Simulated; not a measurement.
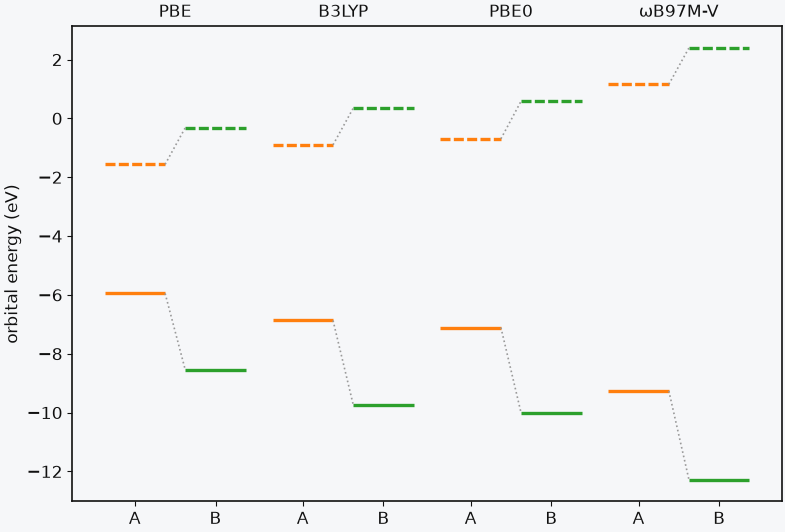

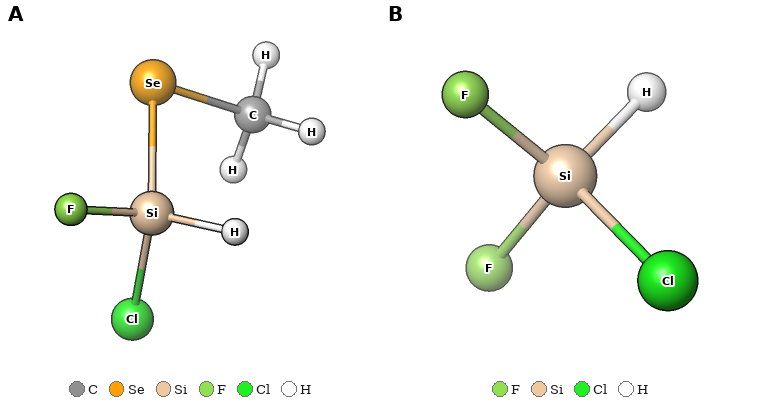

One change: A, CH₄ClFSeSi (SMILES C[Se][Si@@H](F)Cl), becomes B, SiHClF₂ (SMILES F[SiH](F)Cl). CH₃Se (bound through Se) on Si is replaced by F. HOMO (solid) and LUMO (dashed) computed in def2-TZVPP at PBE0-D4/def2-TZVP geometries, both minima by their frequencies, gas phase. Empty levels above zero depend strongly on the basis.

Q: What does the change do to HOMO and LUMO?

A: PBE: the HOMO falls by 2.60 eV, the LUMO rises by 1.25 eV, and the separation goes from 4.39 to 8.23 eV. B3LYP: the HOMO falls by 2.86 eV, the LUMO rises by 1.25 eV, and the separation goes from 5.97 to 10.07 eV. PBE0: the HOMO falls by 2.90 eV, the LUMO rises by 1.28 eV, and the separation goes from 6.42 to 10.60 eV. ωB97M-V: the HOMO falls by 3.02 eV, the LUMO rises by 1.24 eV, and the separation goes from 10.42 to 14.68 eV.

Q: Do the functionals agree on the effect?

A: They agree on the direction for both levels; the HOMO shift lies between −3.02 and −2.60 eV and the LUMO shift between 1.24 and 1.28 eV, while the separations themselves differ by up to 6.5 eV between functionals.

Note: one conformer of each flexible molecule.
